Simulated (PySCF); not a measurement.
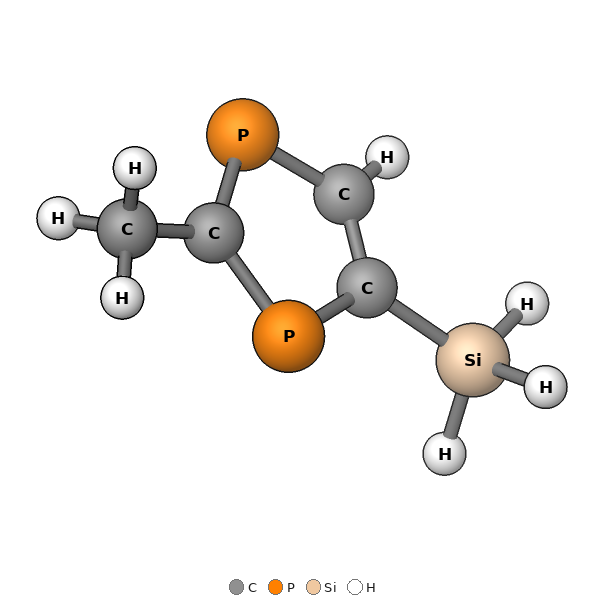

The species has charge −1 and is a spin singlet. Computed geometry: GFN2-xTB optimisation. No frequency run is at hand to confirm it as a minimum. Method: CAM-B3LYP/def2-SVPD, gas phase (PySCF 2.14.0).

> What is the HOMO energy (Kohn–Sham orbital)?

−2.20 eV.

> What is the mean static polarisability?

139.7 bohr³.

The geometry is semi-empirical. Around P, Si such bond lengths and angles can be off by a tenth of an ångström or more and by several degrees, and values that hang on the shape move with them.

The TDDFT CAM-B3LYP/def2-SVPD run behind this (14 atoms in its input) needed 44 s of wall time on one thread (processor not recorded).
